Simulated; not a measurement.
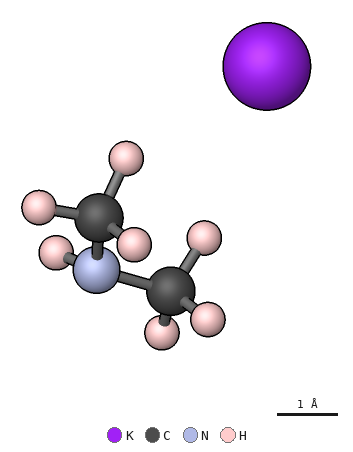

This is the input geometry for a relaxation of C₂H₇KN (charge +1) (coarse preliminary run). Style: ball-and-stick. Shown from a free direction.

Theory: RKS PBE-D4/def2-SVP.

Input
```yaml
crystal:
  periodic: [false, false, false]
  atoms:
    - {symbol: K, position_ang: [-0.136200, 0.324700, -3.583800]}
    - {symbol: C, position_ang: [-0.260700, 1.144400, 0.440900]}
    - {symbol: N, position_ang: [0.434400, -0.018400, 0.856700]}
    - {symbol: C, position_ang: [0.048800, -1.238900, 0.241000]}
    - {symbol: H, position_ang: [0.089200, 2.006400, 1.002700]}
    - {symbol: H, position_ang: [-1.327600, 1.017300, 0.621000]}
    - {symbol: H, position_ang: [-0.115800, 1.362300, -0.658400]}
    - {symbol: H, position_ang: [1.440300, 0.109900, 0.872100]}
    - {symbol: H, position_ang: [-1.010900, -1.420000, 0.420500]}
    - {symbol: H, position_ang: [0.620000, -2.061900, 0.661500]}
    - {symbol: H, position_ang: [0.218500, -1.225800, -0.874300]}
basis:
  gaussian: {orbitals: def2-SVP}
total_charge: 1
hamiltonian: {xc: pbe, dispersion: d4}
relax: {f_tol: 0.03, max_steps: 250}
```

Command:
```bash
dft run in.yaml --threads 4 --pin off --events-out ev --progress --plain --max-ram 9574MiB
```

> Where does the relaxation end?

The atom that moves furthest after the best rigid fit is K1 (1.04 Å). By element the largest moves are K 1.04 Å, H 0.64 Å, N 0.23 Å, C 0.16 Å. Among the contacts that change: K1–H9 4.455 → 3.385 Å, K1–H6 4.425 → 3.385 Å, K1–H7 3.104 → 3.204 Å, K1–H11 3.142 → 3.204 Å. Bond angles that change, for instance: H5–C2–H6 108.8° → 106.1°, N3–C2–H7 112.4° → 114.6°. Over 10 accepted moves (11 points after the start) the energy falls by 12.3 kJ/mol. The largest force component goes from 0.71 to 0.018 eV/Å. The line search rejected the trial step at point 8 of the run, counted from 0. The run took 16 s on 4 threads of Arm Neoverse V1, with other jobs on the host.

The structure at the end:

```xyz
11

K    -1.0557    0.1382   -3.1244
C    -0.1404    1.1815    0.3461
N     0.2419   -0.0541    0.9711
C     0.1688   -1.2201    0.1352
H     0.0076    2.0376    1.0324
H    -1.2279    1.1701    0.0948
H     0.4363    1.4310   -0.6009
H     1.1503    0.0217    1.4397
H    -0.8920   -1.4395   -0.1343
H     0.5424   -2.1161    0.6677
H     0.7687   -1.1504   -0.8276
```

The end point in the same view:

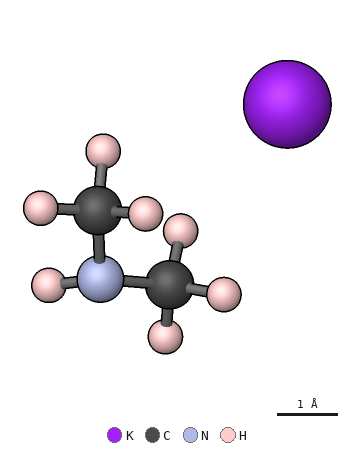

Limits of the set-up: the start holds two separate molecules, 3.1 Å apart at their closest, whose relative position is a soft coordinate.
